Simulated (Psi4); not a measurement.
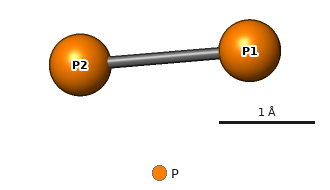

Figure 1. The starting structure (ball-and-stick view, seen at a tilt; atoms are numbered from 1 in the order of the input). Bond lengths as drawn: P–P 1.88 Å.

# Geometry relaxation of P$_{2}$ (charge +1) (part 1 of 2)

The run: geometry relaxation of P$_{2}$ (diphosphorus), charge +1, multiplicity 2. Method and program: CAM-B3LYP/def2-SVPD, UKS (Psi4 1.11).

The geometry was optimised with CAM-B3LYP/def2-SVPD.

The input (p2.dat)
```
memory 1600 MB

molecule {
  1 2
  P      0.00000000     0.00000000     0.01426365
  P      0.00000000     0.00000000     3.56374379
  units bohr
  symmetry c1
}

set basis def2-SVPD
set reference uks
set geom_maxiter 50

E, wfn = opt("cam-b3lyp", return_wfn=True)
```

Launch command:
```bash
psi4 -i p2.dat -o p2.out -n 1
```

Output
```
Psi4 1.11 release

gradient() will perform analytic gradient computation.

   => Loading Basis Set <=

    Name: DEF2-SVPD
    Role: ORBITAL
    Keyword: BASIS

         ---------------------------------------------------------
                                   SCF
                              UKS Reference
                        1 Threads,   1525 MiB Core
         ---------------------------------------------------------

  ==> Geometry <==

    Molecular point group: c1
    Full point group: D_inf_h

    Geometry (in Bohr), charge = 1, multiplicity = 2:

       Center              X                  Y                   Z               Mass
    ------------   -----------------  -----------------  -----------------  -----------------
         P            0.000000000000     0.000000000000    -1.774740070000    30.973761998420
         P            0.000000000000     0.000000000000     1.774740070000    30.973761998420

  Running in c1 symmetry.

  Rotational constants: A = ************  B =      0.30853  C =      0.30853 [cm^-1]
  Rotational constants: A = ************  B =   9249.56847  C =   9249.56847 [MHz]
  Nuclear repulsion =   63.389564422242408

  Charge       = 1
  Multiplicity = 2
  Electrons    = 29
  Nalpha       = 15
  Nbeta        = 14

  ==> Algorithm <==

  SCF Algorithm Type is DF.
  DIIS enabled.
  MOM disabled.
  Fractional occupation disabled.
  Guess Type is SAD.
  Energy threshold   = 1.00e-08
  Density threshold  = 1.00e-08
  Integral threshold = 1.00e-12

  ==> Primary Basis <==

  Basis Set: DEF2-SVPD
    Blend: DEF2-SVPD
    Number of shells: 20
    Number of basis functions: 48
    Number of Cartesian functions: 52
    Spherical Harmonics?: true
    Max angular momentum: 2

  ==> DFT Potential <==

   => LibXC <=

    Version 7.1.2

   => Composite Functional: CAM-B3LYP <=

    CAM-B3LYP Hyb-GGA Exchange-Correlation Functional

    Deriv               =              1
    GGA                 =           TRUE
    Meta                =          FALSE

    Exchange Hybrid     =           TRUE
    MP2 Hybrid          =          FALSE

   => Exchange Functionals <=

    0.3500         Becke 88 [omega = 0.3300]
    0.4600   Short-range recipe for B88 functional - erf [omega = 0.3300]

   => Exact (HF) Exchange <=

    0.4600            HF,LR [omega = 0.3300]
    0.1900               HF

   => Correlation Functionals <=

    0.1900   Vosko, Wilk & Nusair (VWN5)
    0.8100   Lee, Yang & Parr

   => LibXC Density Thresholds  <==

    XC_HYB_GGA_XC_CAM_B3LYP:  1.00E-14

   => Molecular Quadrature <=

    Radial Scheme          =       TREUTLER
    Pruning Scheme         =           NONE
    Nuclear Scheme         =       TREUTLER

    Blocking Scheme        =         OCTREE
    BS radius alpha        =              1
    Pruning alpha          =              1
    Radial Points          =             75
    Spherical Points       =            302
    Total Points           =          42470
    Total Blocks           =            394
    Max Points             =            255
    Max Functions          =             47
    Weights Tolerance      =       1.00E-15

   => Loading Basis Set <=

    Name: (DEF2-SVPD AUX)
    Role: JKFIT
    Keyword: DF_BASIS_SCF

  ==> Integral Setup <==

  DFHelper Memory: AOs need 0.014 GiB; user supplied 1.063 GiB.
  SCF_SUBTYPE=INCORE selected. In-core MEM_DF algorithm will be used.
  Using in-core AOs.

  ==> MemDFJK: Density-Fitted J/K Matrices <==

    J tasked:                   Yes
    K tasked:                   Yes
    wK tasked:                  Yes
    Omega:                3.300E-01
    Memory [MiB]:              1088
    Algorithm:                 Core
    Schwarz Cutoff:           1E-12
    Mask sparsity (%):       0.0868
    Fitting Condition:        1E-10

   => Auxiliary Basis Set <=

  Basis Set: (DEF2-SVPD AUX)
    Blend: DEF2-UNIVERSAL-JKFIT
    Number of shells: 76
    Number of basis functions: 256
    Number of Cartesian functions: 310
    Spherical Harmonics?: true
    Max angular momentum: 4

  Cached 100.0% of DFT collocation blocks in 0.054 [GiB].

  Minimum eigenvalue in the overlap matrix is 1.5147567561E-03.
  Reciprocal condition number of the overlap matrix is 3.2941768723E-04.
    Using symmetric orthogonalization.

  ==> Pre-Iterations <==

  SCF Guess: Superposition of Atomic Densities via on-the-fly atomic UHF (no occupation information).

   -------------------------
    Irrep   Nso     Nmo
   -------------------------
     A         48      48
   -------------------------
    Total      48      48
   -------------------------

  ==> Iterations <==

                           Total Energy        Delta E     RMS |[F,P]|

   @DF-UKS iter SAD:  -682.05700901640625   -6.82057e+02   0.00000e+00
   @DF-UKS iter   1:  -682.07101280108623   -1.40038e-02   2.55992e-03 DIIS/ADIIS
   @DF-UKS iter   2:  -682.08525163425588   -1.42388e-02   7.97782e-04 DIIS/ADIIS
   @DF-UKS iter   3:  -682.08660803735484   -1.35640e-03   2.73597e-04 DIIS/ADIIS
   @DF-UKS iter   4:  -682.08682277987043   -2.14743e-04   6.22003e-05 DIIS
   @DF-UKS iter   5:  -682.08683396792594   -1.11881e-05   8.61912e-06 DIIS
   @DF-UKS iter   6:  -682.08683418751264   -2.19587e-07   2.40944e-06 DIIS
   @DF-UKS iter   7:  -682.08683421314538   -2.56327e-08   4.55530e-07 DIIS
   @DF-UKS iter   8:  -682.08683421429714   -1.15176e-09   5.16235e-08 DIIS
   @DF-UKS iter   9:  -682.08683421430749   -1.03455e-11   7.10300e-09 DIIS
  Energy and wave function converged.

  ==> Post-Iterations <==

   Electrons on quadrature grid:
      Nalpha   =   15.0000018615 ; deviation = 1.861e-06
      Nbeta    =   14.0000019087 ; deviation = 1.909e-06
      Ntotal   =   29.0000037702 ; deviation = 3.770e-06

   @Spin Contamination Metric:   9.429463053E-03
   @S^2 Expected:                7.500000000E-01
   @S^2 Observed:                7.594294631E-01
   @S   Expected:                5.000000000E-01
   @S   Observed:                5.000000000E-01

    Orbital Energies [Eh]
    ---------------------

    Alpha Occupied:

       1A    -77.470509     2A    -77.470345     3A     -6.966090
       4A     -6.965566     5A     -5.137760     6A     -5.135339
       7A     -5.128934     8A     -5.128934     9A     -5.128780
      10A     -5.128780    11A     -1.070460    12A     -0.827676
      13A     -0.665812    14A     -0.611771    15A     -0.611771

    Alpha Virtual:

      16A     -0.316051    17A     -0.316051    18A     -0.141231
      19A     -0.123231    20A     -0.062408    21A     -0.062407
      22A     -0.035982    23A     -0.029616    24A     -0.024429
      25A     -0.024429    26A      0.065144    27A      0.065144
      28A      0.072460    29A      0.072460    30A      0.142159
      31A      0.290533    32A      0.324528    33A      0.324528
      34A      0.412068    35A      0.413732    36A      0.413732
      37A      0.421916    38A      0.489825    39A      0.489825
      40A      0.565972    41A      0.565973    42A      0.607584
      43A      0.607584    44A      0.649454    45A      0.657837
      46A      0.657837    47A      0.737268    48A      1.079009

    Beta Occupied:

       1A    -77.467520     2A    -77.467356     3A     -6.962830
       4A     -6.962373     5A     -5.127603     6A     -5.127060
       7A     -5.127060     8A     -5.126924     9A     -5.126924
      10A     -5.125257    11A     -1.040416    12A     -0.770269
      13A     -0.606311    14A     -0.606311

    Beta Virtual:

      15A     -0.447626    16A     -0.302662    17A     -0.302662
      18A     -0.120391    19A     -0.115317    20A     -0.061542
      21A     -0.061542    22A     -0.020364    23A     -0.019037
      24A     -0.005872    25A     -0.005872    26A      0.066846
      27A      0.066846    28A      0.072178    29A      0.072178
      30A      0.147853    31A      0.305613    32A      0.327409
      33A      0.327409    34A      0.422463    35A      0.435941
      36A      0.435941    37A      0.437882    38A      0.494035
      39A      0.494035    40A      0.569262    41A      0.569262
      42A      0.615600    43A      0.615600    44A      0.671948
      45A      0.676717    46A      0.676717    47A      0.754127
      48A      1.105139

    Final Occupation by Irrep:
              A
    DOCC [    14 ]
    SOCC [     1 ]
    NA   [    15 ]
    NB   [    14 ]

  @DF-UKS Final Energy:  -682.08683421430749

   => Energetics <=

    Nuclear Repulsion Energy =             63.3895644222424082
    One-Electron Energy =               -1060.4394251825815445
    Two-Electron Energy =                 350.2196732981050218
    DFT Exchange-Correlation Energy =     -35.2566467520733582
    Empirical Dispersion Energy =           0.0000000000000000
    VV10 Nonlocal Energy =                  0.0000000000000000
    Total Energy =                       -682.0868342143074869

  UHF NO Occupations:
  HONO-2 :   13  A 1.9994271
  HONO-1 :   14  A 1.9960850
  HONO-0 :   15  A 1.0000000
  LUNO+0 :   16  A 0.0039150
  LUNO+1 :   17  A 0.0005729
  LUNO+2 :   18  A 0.0001172
  LUNO+3 :   19  A 0.0001172

Computation Completed

Properties will be evaluated at   0.000000,   0.000000,   0.000000 [a0]

Properties computed using the SCF density matrix

 Multipole Moments:

 ------------------------------------------------------------------------------------
     Multipole            Electronic (a.u.)      Nuclear  (a.u.)        Total (a.u.)
 ------------------------------------------------------------------------------------

 L = 1.  Multiply by 2.5417464519 to convert [e a0] to [Debye]
 Dipole X            :         -0.0000000            0.0000000           -0.0000000
 Dipole Y            :         -0.0000000            0.0000000           -0.0000000
 Dipole Z            :         -0.0000030            0.0000000           -0.0000030
 Magnitude           :                                                    0.0000030

 ------------------------------------------------------------------------------------

	total time  =          2 seconds =       0.03 minutes

         ------------------------------------------------------------
                                   SCF GRAD
         ------------------------------------------------------------

  ==> Geometry <==

    Molecular point group: c1
    Full point group: D_inf_h

    Geometry (in Bohr), charge = 1, multiplicity = 2:

       Center              X                  Y                   Z               Mass
    ------------   -----------------  -----------------  -----------------  -----------------
         P            0.000000000000     0.000000000000    -1.774740070000    30.973761998420
         P            0.000000000000     0.000000000000     1.774740070000    30.973761998420

  Nuclear repulsion =   63.389564422242408

  ==> Basis Set <==

  Basis Set: DEF2-SVPD
    Blend: DEF2-SVPD
    Number of shells: 20
    Number of basis functions: 48
    Number of Cartesian functions: 52
    Spherical Harmonics?: true
    Max angular momentum: 2

  ==> DFJKGrad: Density-Fitted SCF Gradients <==

    Gradient:                    1
    J tasked:                  Yes
    K tasked:                  Yes
    wK tasked:                 Yes
    Omega:               3.300E-01
    Integrals threads:           1
    Memory [MiB]:             1144
    Schwarz Cutoff:          1E-12
    Fitting Condition:       1E-10

   => Auxiliary Basis Set <=

  Basis Set: (DEF2-SVPD AUX)
    Blend: DEF2-UNIVERSAL-JKFIT
    Number of shells: 76
    Number of basis functions: 256
    Number of Cartesian functions: 310
    Spherical Harmonics?: true
    Max angular momentum: 4

   => Molecular Quadrature <=

    Radial Scheme          =       TREUTLER
    Pruning Scheme         =           NONE
    Nuclear Scheme         =       TREUTLER

    Blocking Scheme        =         OCTREE
    BS radius alpha        =              1
    Pruning alpha          =              1
    Radial Points          =             75
    Spherical Points       =            302
    Total Points           =          42470
    Total Blocks           =            394
    Max Points             =            255
    Max Functions          =             47
    Weights Tolerance      =       1.00E-15

  -Total Gradient:
     Atom            X                  Y                   Z
    ------   -----------------  -----------------  -----------------
       1       -0.000000000013    -0.000000000011     0.002903009169
       2        0.000000000013     0.000000000011    -0.002903009170

	total time  =          1 seconds =       0.02 minutes

    			-----------------------------------------

    			 OPTKING 3.0: for geometry optimizations

    			        with contributions from

    			-----------------------------------------

	                            ===> Fragment 1 <==

	 Z (Atomic Numbers)          Masses                          Geom
	      15.000000            30.973762          0.00000000  0.00000000 -1.77474007
	      15.000000            30.973762          0.00000000  0.00000000  1.77474007

	 - Coordinate -           - BOHR/RAD -       - ANG/DEG -
	 R(1,2)           =         3.549480           1.878304

	        --- Internal Coordinate Step in ANG or DEG, aJ/ANG or AJ/DEG ---
	-------------------------------------------------------------------------------
	           Coordinate      Previous         Force          Change          New
	           ----------      --------        ------          ------        ------
	               R(1,2)       1.87830        0.02392        0.00288       1.88118
	-------------------------------------------------------------------------------

	                                 ==> Convergence Check <==

	Measures of convergence in internal coordinates in au.

	Criteria marked as inactive (o), active & met (*), and active & unmet ( ).

	----------------------------------------------------------------------------------------------~
	   Step    Total Energy     Delta E     Max Force     RMS Force      Max Disp      RMS Disp   ~
	----------------------------------------------------------------------------------------------~
	  Convergence Criteria     1.00e-06 *    3.00e-04 *             o    1.20e-03 *             o~
	----------------------------------------------------------------------------------------------~
	     1    -682.08683421   -6.82e+02      2.90e-03      2.90e-03 o    5.44e-03      5.44e-03 o  ~
	----------------------------------------------------------------------------------------------

Next Geometry in Ang
	Fragment 1 (Ang)

	    P   0.0000000000   0.0000000000  -0.9405922738
	    P   0.0000000000   0.0000000000   0.9405922738

    Structure for next step:
    Molecular point group: c1
    Full point group: D_inf_h

    Geometry (in Bohr), charge = 1, multiplicity = 2:

    P            0.000000000000     0.000000000000    -1.777461793178
    P            0.000000000000     0.000000000000     1.777461793178

gradient() will perform analytic gradient computation.

  ==> Geometry <==

    Molecular point group: c1
    Full point group: D_inf_h

    Geometry (in Bohr), charge = 1, multiplicity = 2:

       Center              X                  Y                   Z               Mass
    ------------   -----------------  -----------------  -----------------  -----------------
         P            0.000000000000     0.000000000000    -1.777461793178    30.973761998420
         P            0.000000000000     0.000000000000     1.777461793178    30.973761998420

  Running in c1 symmetry.

  Rotational constants: A = ************  B =      0.30759  C =      0.30759 [cm^-1]
  Rotational constants: A = ************  B =   9221.26351  C =   9221.26351 [MHz]
  Nuclear repulsion =   63.292499693541593

  Charge       = 1
  Multiplicity = 2
  Electrons    = 29
  Nalpha       = 15
  Nbeta        = 14

  ==> Algorithm <==

  SCF Algorithm Type is DF.
  DIIS enabled.
  MOM disabled.
  Fractional occupation disabled.
  Guess Type is READ.
  Energy threshold   = 1.00e-08
  Density threshold  = 1.00e-08
  Integral threshold = 1.00e-12

   => Molecular Quadrature <=

    Radial Scheme          =       TREUTLER
    Pruning Scheme         =           NONE
    Nuclear Scheme         =       TREUTLER

    Blocking Scheme        =         OCTREE
    BS radius alpha        =              1
    Pruning alpha          =              1
    Radial Points          =             75
    Spherical Points       =            302
    Total Points           =          42470
    Total Blocks           =            396
    Max Points             =            255
    Max Functions          =             47
    Weights Tolerance      =       1.00E-15

   => Loading Basis Set <=

    Name: DEF2-SVPD
    Role: ORBITAL
    Keyword: BASIS

  Reading orbitals from file scr/p2.default.955845.180.npy, no projection.

   => Auxiliary Basis Set <=

  Basis Set: (DEF2-SVPD AUX)
    Blend: DEF2-UNIVERSAL-JKFIT
    Number of shells: 76
    Number of basis functions: 256
    Number of Cartesian functions: 310
    Spherical Harmonics?: true
    Max angular momentum: 4
```

Timing: the Psi4 run behind this (2 atoms in its input) took 9.9 s of wall time on one thread of Intel Xeon Platinum 8259CL (Skylake/Cascade Lake). The host was shared with other jobs.
